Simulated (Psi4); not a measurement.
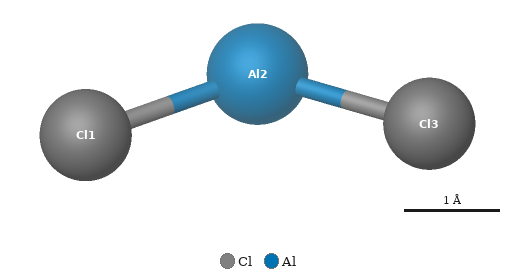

The structure (ball-and-stick view, seen at an oblique angle; atoms are numbered from 1 in the order of the input). Sticks mark near contacts.

Field calculation, with input and output: AlCl₂

System: AlCl₂, multiplicity 2, SMILES [Cl][Al][Cl].
Method: MP3/heavy-aug-cc-pVDZ, UHF, in an applied electric field (Psi4 1.11).

The geometry comes from this level: PBE0-D4/def2-TZVP.

## The input (job.py)
```python
import psi4

psi4.set_memory(1600000000)
psi4.set_num_threads(1)
psi4.core.set_output_file('run.log', False)

geom = psi4.geometry("""
0 2
Cl
Al 1 2.101848
Cl 2 2.101932 1 118.88417
symmetry c1
no_reorient
no_com
""")

psi4.set_options({
    'reference': 'uhf',
    'scf_type': 'cd',
    'mp_type': 'conv',
    'perturb_h': True,
    'perturb_with': 'dipole',
    'perturb_dipole': [-0.0, -0.02, -0.0],
})

E = psi4.energy('mp3/heavy-aug-cc-pVDZ')
print(f'total energy {E:.8f} hartree = {E * 27.211386:.5f} eV')
```

Run on 1 thread of Intel Xeon (Granite Rapids), 16 GiB of memory available, shared host.

Run as:
```bash
python job.py
```

## Output
```
=> Loading Basis Set <=

    Name: HEAVY-AUG-CC-PVDZ
    Role: ORBITAL
    Keyword: BASIS

         ---------------------------------------------------------
                                   SCF
                              UHF Reference
                        1 Threads,   1525 MiB Core
         ---------------------------------------------------------

  ==> Geometry <==

    Molecular point group: c1
    Full point group: Cs

    Geometry (in Angstrom), charge = 0, multiplicity = 2:

       Center              X                  Y                   Z               Mass
    ------------   -----------------  -----------------  -----------------  -----------------
         CL          -0.664040851325     1.709823701969     0.000000000000    34.968852682000
         AL          -0.664040851325    -0.392024298031     0.000000000000    26.981538530000
         CL           1.176406640916    -1.407342554011     0.000000000000    34.968852682000

  Running in c1 symmetry.

  Rotational constants: A =      0.75820  B =      0.07358  C =      0.06707 [cm^-1]
  Rotational constants: A =  22730.16685  B =   2205.78328  C =   2010.66419 [MHz]
  Nuclear repulsion =  153.524476025756684

  Charge       = 0
  Multiplicity = 2
  Electrons    = 47
  Nalpha       = 24
  Nbeta        = 23

  ==> Algorithm <==

  SCF Algorithm Type is CD.
  DIIS enabled.
  MOM disabled.
  Fractional occupation disabled.
  Guess Type is SAD.
  Energy threshold   = 1.00e-08
  Density threshold  = 1.00e-08
  Integral threshold = 1.00e-12

  ==> Primary Basis <==

  Basis Set: HEAVY-AUG-CC-PVDZ
    Blend: HEAVY-AUG-CC-PVDZ
    Number of shells: 33
    Number of basis functions: 81
    Number of Cartesian functions: 87
    Spherical Harmonics?: true
    Max angular momentum: 2

  ==> Integral Setup <==

  ==> CDJK: Cholesky-decomposed J/K Matrices <==

    J tasked:                     Yes
    K tasked:                     Yes
    wK tasked:                     No
    Integrals threads:              1
    Memory [MiB]:                1144
    Algorithm:                   Core
    Integral Cache:              NONE
    Schwarz Cutoff:             1E-12
    Cholesky tolerance:      1.00E-04
    No. Cholesky vectors:         359

  Perturbing V by -0.020000 mu(y).
  Minimum eigenvalue in the overlap matrix is 1.7465764054E-03.
  Reciprocal condition number of the overlap matrix is 3.4809509637E-04.
    Using symmetric orthogonalization.

  ==> Pre-Iterations <==

  SCF Guess: Superposition of Atomic Densities via on-the-fly atomic UHF (no occupation information).

   -------------------------
    Irrep   Nso     Nmo
   -------------------------
     A         81      81
   -------------------------
    Total      81      81
   -------------------------

  ==> Iterations <==

                        Total Energy        Delta E     RMS |[F,P]|

   @UHF iter SAD: -1160.52401940358436   -1.16052e+03   0.00000e+00
   @UHF iter   1: -1161.02196060215942   -4.97941e-01   2.56385e-03 ADIIS/DIIS
   @UHF iter   2: -1161.05067105064018   -2.87104e-02   1.04589e-03 ADIIS/DIIS
   @UHF iter   3: -1161.05548217422620   -4.81112e-03   2.16327e-04 ADIIS/DIIS
   @UHF iter   4: -1161.05613614809454   -6.53974e-04   7.42799e-05 DIIS
   @UHF iter   5: -1161.05623022758482   -9.40795e-05   2.43696e-05 DIIS
   @UHF iter   6: -1161.05624009300368   -9.86542e-06   7.49635e-06 DIIS
   @UHF iter   7: -1161.05624108844586   -9.95442e-07   2.98460e-06 DIIS
   @UHF iter   8: -1161.05624123765801   -1.49212e-07   1.16464e-06 DIIS
   @UHF iter   9: -1161.05624126186649   -2.42085e-08   3.83174e-07 DIIS
   @UHF iter  10: -1161.05624126446264   -2.59615e-09   1.14026e-07 DIIS
   @UHF iter  11: -1161.05624126465409   -1.91449e-10   4.50428e-08 DIIS
   @UHF iter  12: -1161.05624126468706   -3.29692e-11   1.49679e-08 DIIS
   @UHF iter  13: -1161.05624126469024   -3.18323e-12   4.91043e-09 DIIS
  Energy and wave function converged.

  ==> Post-Iterations <==

   @Spin Contamination Metric:   3.788911537E-03
   @S^2 Expected:                7.500000000E-01
   @S^2 Observed:                7.537889115E-01
   @S   Expected:                5.000000000E-01
   @S   Observed:                5.000000000E-01

    Orbital Energies [Eh]
    ---------------------

    Alpha Occupied:

       1A   -104.864596     2A   -104.809091     3A    -58.589247
       4A    -10.593773     5A    -10.535459     6A     -8.062013
       7A     -8.058367     8A     -8.058179     9A     -8.004098
      10A     -7.999609    11A     -7.999499    12A     -4.997532
      13A     -3.311334    14A     -3.308572    15A     -3.308019
      16A     -1.131875    17A     -1.064217    18A     -0.619655
      19A     -0.530383    20A     -0.518739    21A     -0.518365
      22A     -0.446609    23A     -0.445813    24A     -0.363864

    Alpha Virtual:

      25A     -0.077788    26A     -0.013814    27A     -0.010688
      28A      0.032132    29A      0.056235    30A      0.075760
      31A      0.097204    32A      0.106809    33A      0.108947
      34A      0.113867    35A      0.146000    36A      0.173817
      37A      0.181912    38A      0.208267    39A      0.217435
      40A      0.233842    41A      0.242073    42A      0.257952
      43A      0.283095    44A      0.326531    45A      0.357236
      46A      0.369303    47A      0.375890    48A      0.416654
      49A      0.419942    50A      0.439723    51A      0.458685
      52A      0.472079    53A      0.474317    54A      0.519100
      55A      0.530811    56A      0.584463    57A      0.628270
      58A      0.645456    59A      0.657466    60A      0.719246
      61A      0.760462    62A      0.798859    63A      0.880287
      64A      0.925120    65A      0.962707    66A      0.997838
      67A      1.057729    68A      1.101661    69A      1.194353
      70A      1.377918    71A      1.378844    72A      1.415138
      73A      1.423984    74A      1.426920    75A      1.459337
      76A      1.469747    77A      1.481024    78A      1.504535
      79A      1.526880    80A      1.579507    81A      1.600704

    Beta Occupied:

       1A   -104.863369     2A   -104.807830     3A    -58.584563
       4A    -10.592345     5A    -10.534108     6A     -8.058487
       7A     -8.057644     8A     -8.056546     9A     -7.999691
      10A     -7.999080    11A     -7.997930    12A     -4.988287
      13A     -3.305093    14A     -3.304835    15A     -3.299011
      16A     -1.121867    17A     -1.053397    18A     -0.595944
      19A     -0.517324    20A     -0.517174    21A     -0.497070
      22A     -0.445174    23A     -0.440757

    Beta Virtual:

      24A     -0.082805    25A     -0.016568    26A     -0.006117
      27A      0.000410    28A      0.060206    29A      0.063390
      30A      0.089101    31A      0.107758    32A      0.108378
      33A      0.122451    34A      0.132020    35A      0.150604
      36A      0.183168    37A      0.186989    38A      0.216214
      39A      0.221194    40A      0.235401    41A      0.246003
      42A      0.272180    43A      0.285783    44A      0.334524
      45A      0.371382    46A      0.381098    47A      0.404288
      48A      0.431668    49A      0.433308    50A      0.445740
      51A      0.472494    52A      0.483567    53A      0.490422
      54A      0.530915    55A      0.535003    56A      0.588148
      57A      0.644577    58A      0.665167    59A      0.670814
      60A      0.730503    61A      0.766718    62A      0.814889
      63A      0.889432    64A      0.926912    65A      0.966256
      66A      0.999011    67A      1.062946    68A      1.104659
      69A      1.198498    70A      1.380224    71A      1.380560
      72A      1.419254    73A      1.427680    74A      1.434072
      75A      1.461154    76A      1.474574    77A      1.486379
      78A      1.509537    79A      1.533632    80A      1.583264
      81A      1.605625

    Final Occupation by Irrep:
              A
    DOCC [    23 ]
    SOCC [     1 ]
    NA   [    24 ]
    NB   [    23 ]

  @UHF Final Energy: -1161.05624126469024

   => Energetics <=

    Nuclear Repulsion Energy =            153.5244760257566838
    One-Electron Energy =               -1913.3849986849611469
    Two-Electron Energy =                 598.8042813945140779
    Total Energy =                      -1161.0562412646904704

  UHF NO Occupations:
  HONO-2 :   22  A 1.9996941
  HONO-1 :   23  A 1.9987804
  HONO-0 :   24  A 1.0000000
  LUNO+0 :   25  A 0.0012196
  LUNO+1 :   26  A 0.0003059
  LUNO+2 :   27  A 0.0002743
  LUNO+3 :   28  A 0.0000333

Computation Completed

Properties will be evaluated at   0.000000,   0.000000,   0.000000 [a0]

Properties computed using the SCF density matrix

 Multipole Moments:

 ------------------------------------------------------------------------------------
     Multipole            Electronic (a.u.)      Nuclear  (a.u.)        Total (a.u.)
 ------------------------------------------------------------------------------------

 L = 1.  Multiply by 2.5417464519 to convert [e a0] to [Debye]
 Dipole X            :         -0.8383019            0.1468078           -0.6914941
 Dipole Y            :          0.8295591            0.0866697            0.9162288
 Dipole Z            :          0.0000000            0.0000000            0.0000000
 Magnitude           :                                                    1.1478847

 ------------------------------------------------------------------------------------

	total time  =          8 seconds =       0.13 minutes
 MINTS: Wrapper to libmints.

   Calculation information:
      Number of threads:                 1
      Number of atoms:                   3
      Number of AO shells:              33
      Number of SO shells:              33
      Number of primitives:            159
      Number of atomic orbitals:        87
      Number of basis functions:        81

      Number of irreps:                  1
      Integral cutoff                 1.00e-12
      Number of functions per irrep: [  81 ]

 OEINTS: Overlap, kinetic, potential, dipole, and quadrupole integrals
         stored in file 35.

      Computing two-electron integrals...done
      Computed 2482067 non-zero two-electron integrals.
        Stored in file 33.

  Module OCC Options:
  ----------------------------------------------------------------------------
  ACTIVE                        => (empty)
  BASIS_RELATIVISTIC            => (empty)
  BENCH                         => (empty)
  CACHELEVEL                    => (empty)
  CCL_ENERGY                    => (empty)
  CC_MAXITER                    => (empty)
  CC_TYPE                       => (empty)
  CEPA_OS_SCALE                 => (empty)
  CEPA_SOS_SCALE                => (empty)
  CEPA_SS_SCALE                 => (empty)
  CEPA_TYPE                     => (empty)
  CI_TYPE                       => (empty)
  CUBEPROP_BASIS_FUNCTIONS      => (empty)
  CUBEPROP_FILEPATH             => (empty)
  CUBEPROP_ISOCONTOUR_THRESHOLD => (empty)
  CUBEPROP_ORBITALS             => (empty)
  CUBEPROP_TASKS                => (empty)
  CUBIC_BASIS_TOLERANCE         => (empty)
  CUBIC_BLOCK_MAX_POINTS        => (empty)
  CUBIC_GRID_OVERAGE            => (empty)
  CUBIC_GRID_SPACING            => (empty)
  CUTOFF                        => (empty)
  DDX                           => (empty)
  DEBUG                         => (empty)
  DERTYPE                       => (empty)
  DF_BASIS_CC                   => (empty)
  DIE_IF_NOT_CONVERGED          => (empty)
  DIIS_MAX_VECS                 => (empty)
  DIIS_MIN_VECS                 => (empty)
  DKH_ORDER                     => (empty)
  DOCC                          => (empty)
  DO_DIIS                       => (empty)
  DO_LEVEL_SHIFT                => (empty)
  DO_SCS                        => (empty)
  DO_SOS                        => (empty)
  E3_SCALE                      => (empty)
  EA_POLES                      => (empty)
  EKT_EA                        => (empty)
  EKT_IP                        => (empty)
  EP_EA_POLES                   => (empty)
  EP_IP_POLES                   => (empty)
  EP_MAXITER                    => (empty)
  EXTERNAL_POTENTIAL_SYMMETRY   => (empty)
  E_CONVERGENCE                 => 1e-06           !
  FREEZE_CORE                   => (empty)
  FREEZE_CORE_POLICY            => (empty)
  FROZEN_DOCC                   => (empty)
  FROZEN_UOCC                   => (empty)
  INTEGRAL_PACKAGE              => (empty)
  IP_POLES                      => (empty)
  LEVEL_SHIFT                   => (empty)
  LITERAL_CFOUR                 => (empty)
  LS_THC_BASIS_TOLERANCE        => (empty)
  LS_THC_DF                     => (empty)
  LS_THC_PRUNING_SCHEME         => (empty)
  LS_THC_RADIAL_POINTS          => (empty)
  LS_THC_SPHERICAL_POINTS       => (empty)
  LS_THC_S_EPSILON              => (empty)
  LS_THC_WEIGHTS_TOLERANCE      => (empty)
  MAT_NUM_COLUMN_PRINT          => (empty)
  MAX_MOGRAD_CONVERGENCE        => (empty)
  MAX_RADIAL_MOMENT             => (empty)
  MBIS_D_CONVERGENCE            => (empty)
  MBIS_MAXITER                  => (empty)
  MBIS_PRUNING_SCHEME           => (empty)
  MBIS_RADIAL_POINTS            => (empty)
  MBIS_SPHERICAL_POINTS         => (empty)
  MOGRAD_DAMPING                => (empty)
  MOLDEN_WITH_VIRTUAL           => (empty)
  MO_MAXITER                    => (empty)
  MO_READ                       => (empty)
  MO_STEP_MAX                   => (empty)
  MO_WRITE                      => (empty)
  MP2_OS_SCALE                  => (empty)
  MP2_SOS_SCALE                 => (empty)
  MP2_SOS_SCALE2                => (empty)
  MP2_SS_SCALE                  => (empty)
  MP2_TYPE                      => (empty)
  MP_TYPE                       => CONV            !
  NAT_ORBS                      => (empty)
  NUM_FROZEN_DOCC               => (empty)
  NUM_FROZEN_UOCC               => (empty)
  NUM_GPUS                      => (empty)
  OCC_ORBS_PRINT                => (empty)
  OEPROP                        => (empty)
  OPT_METHOD                    => (empty)
  ORBITAL_OPTIMIZER_PACKAGE     => (empty)
  ORB_OPT                       => FALSE           !
  ORB_RESP_SOLVER               => (empty)
  ORTH_TYPE                     => (empty)
  OS_SCALE                      => (empty)
  PARENT_SYMMETRY               => (empty)
  PCG_BETA_TYPE                 => (empty)
  PCG_CONVERGENCE               => (empty)
  PCG_MAXITER                   => (empty)
  PCM                           => (empty)
  PE                            => (empty)
  PRINT                         => (empty)
  PRINT_NOONS                   => (empty)
  PROPERTIES                    => (empty)
  PROPERTIES_ORIGIN             => (empty)
  PUREAM                        => (empty)
  QC_MODULE                     => (empty)
  RAS1                          => (empty)
  RAS2                          => (empty)
  RAS3                          => (empty)
  RAS4                          => (empty)
  RELATIVISTIC                  => (empty)
  RELAXED                       => (empty)
  REMP_A                        => (empty)
  RESTRICTED_DOCC               => (empty)
  RESTRICTED_UOCC               => (empty)
  RMS_MOGRAD_CONVERGENCE        => (empty)
  R_CONVERGENCE                 => (empty)
  SCF_TYPE                      => CD              !
  SCREENING                     => (empty)
  SCS_TYPE                      => (empty)
  SOCC                          => (empty)
  SOS_TYPE                      => (empty)
  SPIN_SCALE_TYPE               => NONE            !
  SS_SCALE                      => (empty)
  SYMMETRIZE                    => (empty)
  TPDM_ABCD_TYPE                => (empty)
  WFN                           => (empty)
  WFN_TYPE                      => OMP3            !
  WRITER_FILE_LABEL             => (empty)
  ZORA_BASIS_TOLERANCE          => (empty)
  ZORA_NR_DEBUG                 => (empty)
  ZORA_PRUNING_SCHEME           => (empty)
  ZORA_RADIAL_POINTS            => (empty)
  ZORA_SPHERICAL_POINTS         => (empty)

 ==============================================================================
 ==============================================================================
 ==============================================================================

                             MP3

 ==============================================================================
 ==============================================================================
 ==============================================================================

	MO spaces per irreps...

	IRREP   FC   AOCC  BOCC  AVIR    BVIR  FV
	==========================================
	   A     0    24    23    57     58     0
	==========================================

	Computing MP2 energy using SCF MOs (Canonical MP2)...
	==============================================================================
	Nuclear Repulsion Energy (a.u.)    :   153.52447602575668
	SCF Energy (a.u.)                  : -1161.05624126469024
	REF Energy (a.u.)                  : -1161.05624126469024
	Alpha-Alpha Contribution (a.u.)    :    -0.05055678449743
	Alpha-Beta Contribution (a.u.)     :    -0.25533406935072
	Beta-Beta Contribution (a.u.)      :    -0.04742188070875
	Scaled_SS Correlation Energy (a.u.):    -0.03265955506873
	Scaled_OS Correlation Energy (a.u.):    -0.30640088322086
	SCS-MP2 Total Energy (a.u.)        : -1161.39530170298008
	SOS-MP2 Total Energy (a.u.)        : -1161.38817555484616
	SCSN-MP2 Total Energy (a.u.)       : -1161.22868371545314
	SCS-MP2-VDW Total Energy (a.u.)    : -1161.43205820606249
	SOS-PI-MP2 Total Energy (a.u.)     : -1161.41370896178114
	MP2 Correlation Energy (a.u.)      :    -0.35331273455690
	MP2 Total Energy (a.u.)            : -1161.40955399924724
	==============================================================================

	Computing MP3 energy using SCF MOs (Canonical MP3)...
	==============================================================================
	Nuclear Repulsion Energy (a.u.)    :   153.52447602575668
	SCF Energy (a.u.)                  : -1161.05624126469024
	REF Energy (a.u.)                  : -1161.05624126469024
	Alpha-Alpha Contribution (a.u.)    :    -0.05013792020186
	Alpha-Beta Contribution (a.u.)     :    -0.28103225277052
	Beta-Beta Contribution (a.u.)      :    -0.04660688159641
	MP2.5 Correlation Energy (a.u.)    :    -0.36554489456285
	MP2.5 Total Energy (a.u.)          : -1161.42178615925309
	SCS-MP3 Total Energy (a.u.)        : -1161.40141778298312
	3rd Order Energy (a.u.)            :    -0.02446432001170
	MP3 Correlation Energy (a.u.)      :    -0.37777705456879
	MP3 Total Energy (a.u.)            : -1161.43401831925894
	==============================================================================

	total time  =          7 seconds =       0.12 minutes
```

## Standard output
```
total energy -1161.43401832 hartree = -31604.22939 eV
```

## Key numbers

```csv
quantity,value
outcome,converged
total energy,−1161.434018 hartree
SCF energy,−1161.056241 hartree
MP2 energy,−1161.409554 hartree
correlation energy,−0.377777 hartree
basis functions,81
⟨S²⟩,0.754
wall time,23 s
peak memory,0.48 GiB
```
